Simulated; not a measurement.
# Calculations on AlHCl$_{3}$F

**1. Relaxation**

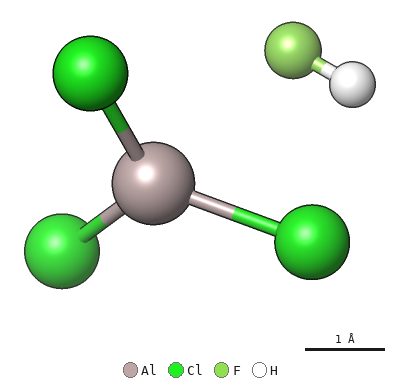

This is the input geometry for a relaxation of AlHCl$_{3}$F. A ball-and-stick model, seen from a free direction.

The run was meant to prepare an end point of a later path (reaction) calculation, from a guessed geometry; whether the relaxed structure still is that end point isn't judged here.

Method: RKS r2SCANh/6-31G*.

Input file:
```yaml
crystal:
  periodic: [false, false, false]
  atoms:
    - { symbol: Al, position_ang: [-0.015876, 0.260766, -0.049097] }
    - { symbol: Cl, position_ang: [-0.022911, 0.401588, 2.135795] }
    - { symbol: Cl, position_ang: [1.787971, 0.303451, -1.067066] }
    - { symbol: Cl, position_ang: [-1.813976, 0.31385, -1.081952] }
    - { symbol: F, position_ang: [0.083167, -2.428416, 0.958522] }
    - { symbol: H, position_ang: [0.126925, -2.14744, 1.844597] }
basis:
  gaussian: { orbitals: "6-31G*" }
hamiltonian:
  xc: r2scanh
relax:
  f_tol: 0.03
  max_steps: 50
output:
  orbitals: {}
```

Run as
```bash
dft run input.yaml --threads 2 --pin off --max-ram 3072MiB --backend cpu --events-out ev --progress --plain --runs-dir out
```

What does the optimiser find from here?

Answer. After 8 geometry steps the energy has fallen by 61.0 kJ/mol. The largest force component goes from 1.3 to 0.015 eV/Å. The atom that moves furthest after the best rigid fit is F5 (0.55 Å). By element the largest moves are F 0.55 Å, Al 0.38 Å, H 0.35 Å, Cl 0.30 Å. Among the contacts that change: Al1–F5 2.873 → 1.973 Å, Al1–H6 3.067 → 2.352 Å, Al1–Cl2 2.189 → 2.130 Å, F5–H6 0.931 → 0.957 Å. New bonds form, among them: Al1–F5 (2.87 → 1.97 Å). Bond angles that change, for instance: Cl2–Al1–Cl4 119.5° → 117.1°, Cl2–Al1–Cl3 119.5° → 117.1°.

Final geometry:

```xyz
6

Al    0.0126   -0.0795    0.1186
Cl    0.0104    0.4428    2.1832
Cl    1.8101    0.1502   -0.9176
Cl   -1.8025    0.0690   -0.9019
F     0.0567   -1.9781    0.6526
H     0.0580   -1.9006    1.6059
```

After the run, drawn alike:

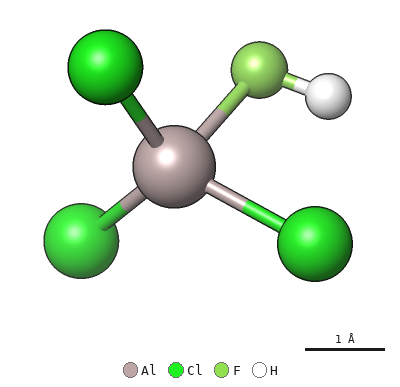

Limits of the set-up: the start holds two separate molecules, 2.6 Å apart at their closest, whose relative position is a soft coordinate and is computed without a dispersion correction.

**2. Relaxation**

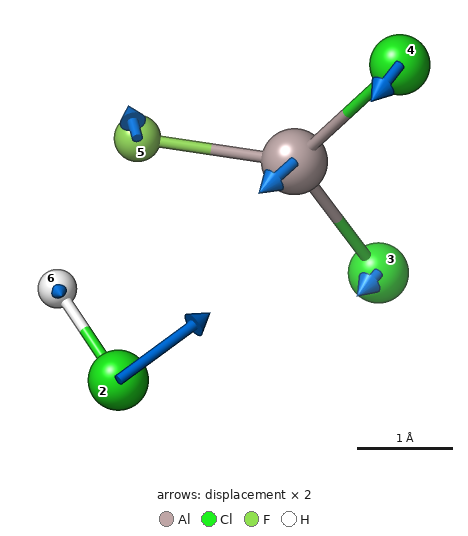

A relaxation of AlHCl3F. The starting structure is drawn; blue arrows show the displacements, magnified 2 times. The two geometries are superimposed by the best rigid fit.

A ball-and-stick model, seen from a free direction.

The run was meant to prepare an end point of a later path (reaction) calculation, from a guessed geometry; whether the relaxed structure still is that end point isn't judged here.

The calculation used an electronic-structure code, RKS r2SCANh/6-31G*.

Input file:
```yaml
crystal:
  periodic: [false, false, false]
  atoms:
    - { symbol: Al, position_ang: [0.003295, -0.534903, -0.541743] }
    - { symbol: Cl, position_ang: [0.059455, -0.036871, 2.844977] }
    - { symbol: Cl, position_ang: [1.816538, 0.274222, -1.124366] }
    - { symbol: Cl, position_ang: [-1.806285, 0.224131, -1.199126] }
    - { symbol: F, position_ang: [0.004596, -1.934496, 0.371431] }
    - { symbol: H, position_ang: [0.067702, -1.288282, 2.389628] }
basis:
  gaussian: { orbitals: "6-31G*" }
hamiltonian:
  xc: r2scanh
relax:
  f_tol: 0.03
  max_steps: 50
output:
  orbitals: {}
```

Launched with:
```bash
dft run input.yaml --threads 2 --pin off --max-ram 3072MiB --backend cpu --events-out ev --progress --plain --runs-dir out
```

Q: Which element moves most?

A: Chlorine: up to 0.65 Å, against 0.28 Å for aluminium.

Q: Describe the change and its energy.

A: The atom that moves furthest after the best rigid fit is Cl2 (0.65 Å). Largest moves by element: Cl 0.65 Å, Al 0.28 Å, F 0.24 Å, H 0.08 Å. Among the contacts that change: Al1–Cl2 3.424 → 2.528 Å, Cl2–H6 1.332 → 1.291 Å, Al1–Cl3 2.069 → 2.089 Å, Al1–F5 1.671 → 1.656 Å. New bonds form, among them: Al1–Cl2 (3.42 → 2.53 Å). Bond angles that change, for instance: Cl3–Al1–Cl4 122.2° → 119.3°. Over 7 geometry steps the energy falls by 6.33 kcal/mol. Largest force component: 1.1 eV/Å at the start, 0.021 eV/Å at the end. The run took 20 s on 2 threads of Intel(R) Xeon(R) 6975P-C (Granite Rapids), with other jobs on the host, peak memory 0.25 GiB.

**3. Path**

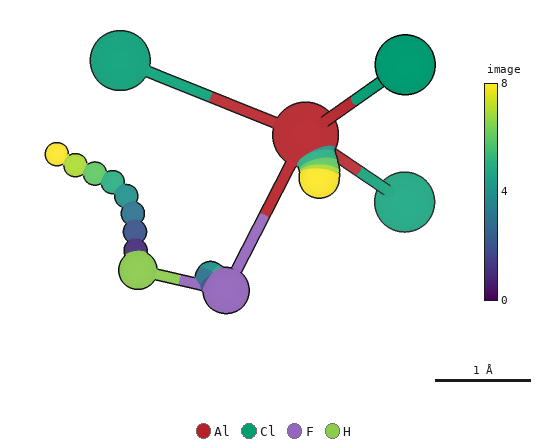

NEB run on AlHCl3F. Images are numbered from 0 (start) to 8 (end). The start is drawn whole; smaller spheres mark the moving atoms (Al, F, H) in the later images, joined by lines and coloured by the number of the image. A ball-and-stick model, seen from a free direction.

All numbers below come from RKS r2SCANh/6-31G*.

Input
```yaml
crystal:
  periodic: [false, false, false]
  atoms:
    - { symbol: Al, position_ang: [0.013261, -0.079316, 0.118855] }
    - { symbol: Cl, position_ang: [0.009411, 0.441851, 2.183714] }
    - { symbol: Cl, position_ang: [1.811865, 0.149781, -0.915553] }
    - { symbol: Cl, position_ang: [-1.800878, 0.070959, -0.903251] }
    - { symbol: F, position_ang: [0.055577, -1.978182, 0.651812] }
    - { symbol: H, position_ang: [0.056065, -1.901294, 1.605222] }
basis:
  gaussian: { orbitals: "6-31G*" }
hamiltonian:
  xc: r2scanh
neb:
  order_check: false
  images: 7
  f_tol: 0.05
  max_iterations: 60
  final_atoms:
    - { symbol: Al, position_ang: [0.01970704, -0.52102478, -0.26128192] }
    - { symbol: Cl, position_ang: [0.01730461, -0.01164532, 2.21458649] }
    - { symbol: Cl, position_ang: [1.80261502, 0.35838033, -0.9017911] }
    - { symbol: Cl, position_ang: [-1.80129321, 0.28423281, -0.89190914] }
    - { symbol: F, position_ang: [0.0568134, -2.11822898, 0.17628087] }
    - { symbol: H, position_ang: [0.05015413, -1.28791506, 2.40491379] }
  initial_path:
    images:
      - { positions_ang: [[0.013261, -0.079316, 0.118855], [0.009411, 0.441851, 2.183714], [1.811865, 0.149781, -0.915553], [-1.800878, 0.070959, -0.903251], [0.055577, -1.978182, 0.651812], [0.056065, -1.901294, 1.605222]] }
      - { positions_ang: [[0.00927069, -0.05786563, 0.0911583], [0.00658934, 0.32360183, 2.2847339], [1.84092936, 0.12027002, -0.96348958], [-1.8342174, 0.05665928, -0.95401999], [0.06405087, -1.95580117, 0.64084913], [0.05867814, -1.78306532, 1.64156724]] }
      - { positions_ang: [[0.00528039, -0.03641525, 0.0634616], [0.00376769, 0.20535265, 2.3857538], [1.86999371, 0.09075903, -1.01142616], [-1.86755681, 0.04235955, -1.00478898], [0.07252473, -1.93342034, 0.62988626], [0.06129129, -1.66483664, 1.67791249]] }
      - { positions_ang: [[0.00129008, -0.01496488, 0.03576489], [0.00094603, 0.08710348, 2.4867737], [1.89905807, 0.06124805, -1.05936274], [-1.90089621, 0.02805983, -1.05555797], [0.0809986, -1.91103951, 0.61892339], [0.06390443, -1.54660796, 1.71425773]] }
      - { positions_ang: [[-0.00270022, 0.00648549, 0.00806819], [-0.00187562, -0.03114569, 2.58779361], [1.92812243, 0.03173706, -1.10729932], [-1.93423561, 0.0137601, -1.10632696], [0.08947246, -1.88865868, 0.60796051], [0.06651757, -1.42837927, 1.75060297]] }
      - { positions_ang: [[0.00290159, -0.12539208, -0.05926934], [0.00291944, -0.0262706, 2.49449183], [1.89674558, 0.11339788, -1.05592226], [-1.90100001, 0.08137828, -1.05272251], [0.0813077, -1.94605126, 0.5000406], [0.06242671, -1.39326322, 1.91418068]] }
      - { positions_ang: [[0.00850341, -0.25726964, -0.12660686], [0.00771449, -0.02139551, 2.40119005], [1.86536872, 0.1950587, -1.00454521], [-1.86776441, 0.14899645, -0.99911805], [0.07314293, -2.00344383, 0.39212069], [0.05833585, -1.35814717, 2.07775838]] }
      - { positions_ang: [[0.01410522, -0.38914721, -0.19394439], [0.01250955, -0.01652042, 2.30788827], [1.83399187, 0.27671951, -0.95316815], [-1.83452881, 0.21661463, -0.94551359], [0.06497817, -2.0608364, 0.28420078], [0.05424499, -1.32303111, 2.24133609]] }
      - { positions_ang: [[0.01970704, -0.52102478, -0.26128192], [0.01730461, -0.01164532, 2.21458649], [1.80261502, 0.35838033, -0.9017911], [-1.80129321, 0.28423281, -0.89190914], [0.0568134, -2.11822898, 0.17628087], [0.05015413, -1.28791506, 2.40491379]] }
```

Run as
```bash
dft run input.yaml --threads 2 --pin off --max-ram 3072MiB --backend cpu --events-out ev --progress --plain --runs-dir out
```

Q: Describe the path and its energy.

A: A hydrogen atom shifts from one atom to another. Breaking: F–H (0.96 → 2.38 Å). Forming: Cl–H (2.41 → 1.29 Å). The highest point, image 4, lies 24.9 kJ/mol above the start and 17.7 kJ/mol above the end; the end is at +7.2 kJ/mol relative to the start. The band is converged. At the top, the vibrational analysis gives one imaginary mode (577i cm⁻¹), as a transition state must have.

Cost: 2 min on 2 threads of Intel(R) Xeon(R) 6975P-C (Granite Rapids), on a shared host, peak memory 0.24 GiB.
